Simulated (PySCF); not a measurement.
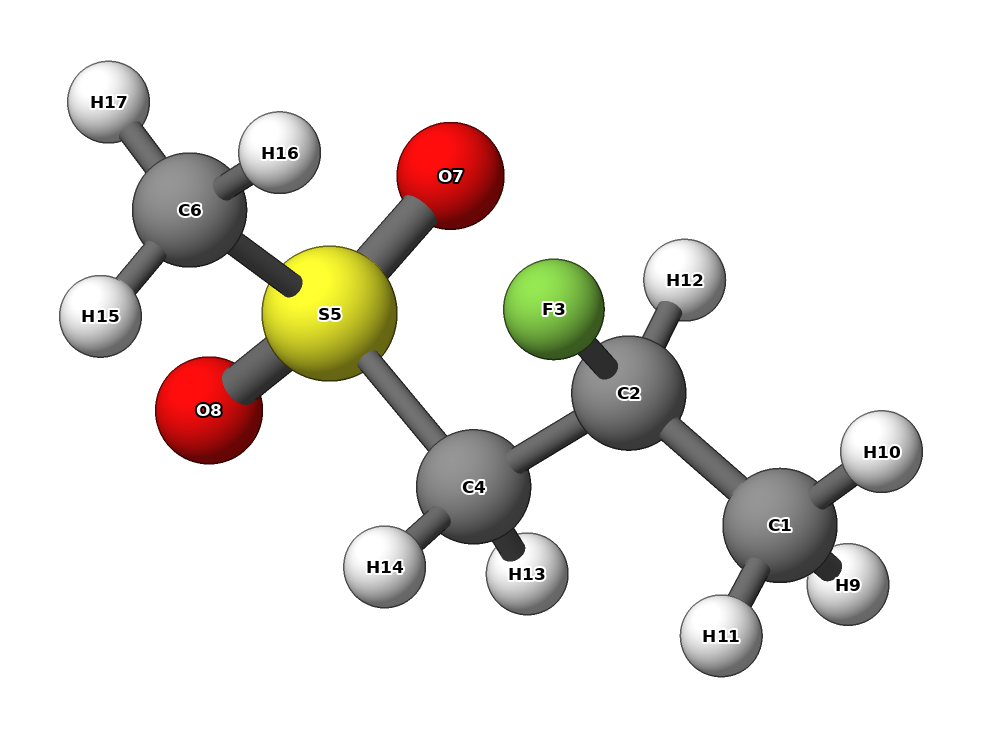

The thickness of each stick grows with its Mayer bond order. The geometry was computed by an optimisation with GFN2-xTB. No frequency run is at hand to confirm it as a minimum. Computed with PBE0/pcSseg-1 (PySCF 2.14.0).

List the Mayer bond orders of C1–C2, C2–F3, C2–C4, C4–S5, S5–C6, S5–O7, S5–O8 (bonds between heavy atoms, one of each equivalent set).

```tsv
bond	Mayer order	length (Å)
C1–C2	1.04	1.521
C2–F3	0.85	1.389
C2–C4	0.97	1.513
C4–S5	0.86	1.832
S5–C6	0.89	1.809
S5–O7	1.71	1.437
S5–O8	1.74	1.437
```

Cost: the PBE0/pcSseg-1 NMR shielding run behind this (17 atoms in its input) took 28 s on one thread (processor not recorded).
